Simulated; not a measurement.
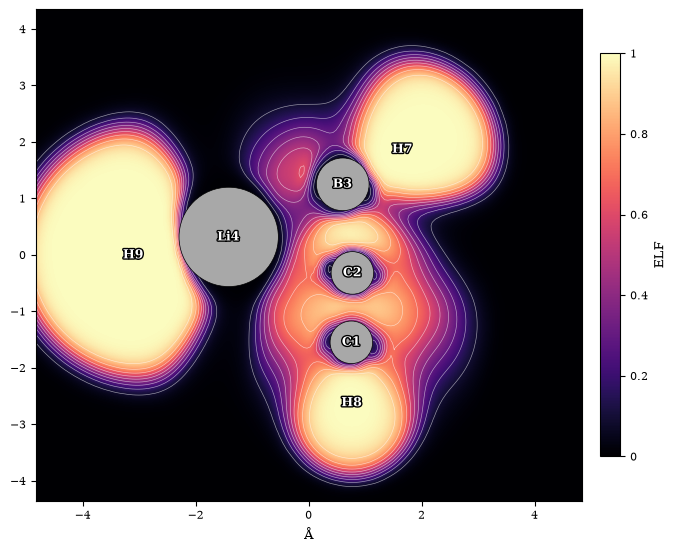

The picture shows: C$_{2}$H$_{5}$BLi (charge −1). Electron localisation function on the plane of atoms C2, B3 and H7. Grey discs cover the atomic cores.

Geometry: r2SCAN-D4/def2-SVPD.

Theory: isolated molecule in a Gaussian basis; Kohn-Sham density functional theory, functional PBE0.

```yaml
atoms:
  - { symbol: C, position_ang: [0.2238, -1.4118, 1.1720] }
  - { symbol: C, position_ang: [0.5898, -0.2675, 0.9133] }
  - { symbol: B, position_ang: [1.0050, 1.1648, 0.3980] }
  - { symbol: Li, position_ang: [0.1886, 0.0066, -1.3156] }
  - { symbol: H, position_ang: [1.8374, 1.0208, -0.5148] }
  - { symbol: H, position_ang: [0.0018, 1.6996, -0.1067] }
  - { symbol: H, position_ang: [1.4669, 1.8922, 1.2679] }
  - { symbol: H, position_ang: [-0.0894, -2.4074, 1.4205] }
  - { symbol: H, position_ang: [-0.3599, -0.5375, -2.8494] }
```

Q: Interpret the plot.

A: The plane passes through C, B, Li and H nuclei. C–C (1.23 Å): the ELF peaks at about 0.85 between the atoms (a multiple bond). C–B (1.58 Å): the ELF peaks at about 0.95 between the atoms; a covalent bond. Li–B (2.22 Å): the ELF is about 0.30 at the midpoint. C–Li (2.28 Å): the ELF peaks at about 0.75 in the valence shell of C, 0.7 Å from its nucleus, and is about 0.45 at the midpoint. C–H (1.07 Å): the ELF climbs to about 1 towards the hydrogen, as it does in any bond to H: an ordinary covalent bond to hydrogen.

Time and hardware: the run behind this (9 atoms in its input) took 2.5 s (wall time) on 2 threads of Intel Xeon 6975P-C (Granite Rapids). Launch command: `dft run input.yaml --threads 2 --pin off --max-ram 4350MiB --events-out events.jsonl --progress --plain --runs-dir runs`. The host was shared with other jobs. The program was a development build.
